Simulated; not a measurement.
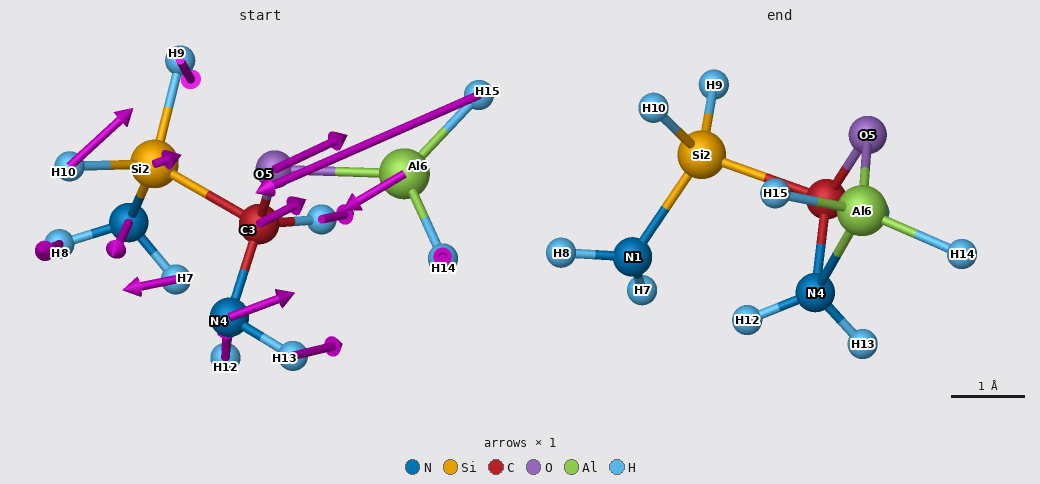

The structure of CH$_{9}$AlN$_{2}$OSi before (left) and after (right) a relaxation, at one scale. The purple arrows give the displacements, at their true length.

A ball-and-stick model, seen from a free direction.

The run was meant to prepare an end point of a later path (inversion) calculation, from a guessed geometry; whether the relaxed structure still is that end point isn't judged here.

Computed with an electronic-structure code, RKS PBE0/6-31G*.

The input:
```yaml
crystal:
  periodic: [false, false, false]
  atoms:
    - { symbol: "N", position_ang: [0.8319, -2.2747, -1.3331] }
    - { symbol: Si, position_ang: [1.3186, -0.7318, -0.5346] }
    - { symbol: C, position_ang: [-0.2016, 0.2616, 0.0073] }
    - { symbol: "N", position_ang: [-0.8791, 0.6542, -1.1555] }
    - { symbol: O, position_ang: [0.3067, 1.4037, 0.6657] }
    - { symbol: Al, position_ang: [-0.8838, 2.0336, 1.9795] }
    - { symbol: H, position_ang: [-0.19328, -2.25384, -1.3596] }
    - { symbol: H, position_ang: [1.24256, -2.26757, -2.2555] }
    - { symbol: H, position_ang: [2.1433, -1.0569, 0.6812] }
    - { symbol: H, position_ang: [2.1257, 0.0758, -1.4455] }
    - { symbol: H, position_ang: [-0.772, -0.4137, 0.7052] }
    - { symbol: H, position_ang: [-1.3281, -0.217, -1.565] }
    - { symbol: H, position_ang: [-1.8258, 1.2276, -0.8466] }
    - { symbol: H, position_ang: [-2.0519, 3.0732, 1.6053] }
    - { symbol: H, position_ang: [-0.7811, 1.452, 3.48] }
basis:
  gaussian: { orbitals: "6-31G*" }
hamiltonian:
  xc: pbe0
relax:
  f_tol: 0.015
  max_steps: 40
```

Command:
```bash
dft run input.yaml --threads 2 --pin off --max-ram 3072MiB --backend cpu --events-out ev --progress --plain --runs-dir out
```

Describe what moved and what it gained.

After 35 accepted moves (36 points after the start) the energy has fallen by 49.7 kcal/mol. The largest force component goes from 5.1 to 0.005 eV/Å. The line search rejected the trial step at point 24 of the run, counted from 0. The atom that moves furthest after the best rigid fit is H15 (3.79 Å). Largest moves by element: H 3.79 Å, O 1.39 Å, N 1.12 Å, Al 1.01 Å, C 0.93 Å, Si 0.46 Å. Near-neighbour distances that change, for instance: N4–Al6 3.425 → 2.068 Å, N4–H13 1.149 → 1.018 Å, C3–N4 1.402 → 1.512 Å, O5–Al6 1.882 → 1.801 Å. New bonds form, among them: N4–Al6 (3.43 → 2.07 Å). Bond angles that change, for instance: C3–O5–Al6 111.6° → 97.7°, Si2–N1–H7 105.3° → 118.6°, Si2–N1–H8 106.8° → 116.7°. Among other motions, torsion angles change about C3–O5 by about 95°, C3–N4 by about 55°, Si2–C3 by about 25°. The run took 3.4 min on 2 threads of Intel(R) Xeon(R) Platinum 8259CL CPU @ 2.50GHz (Skylake/Cascade Lake), with other jobs on the host, peak memory 0.32 GiB.
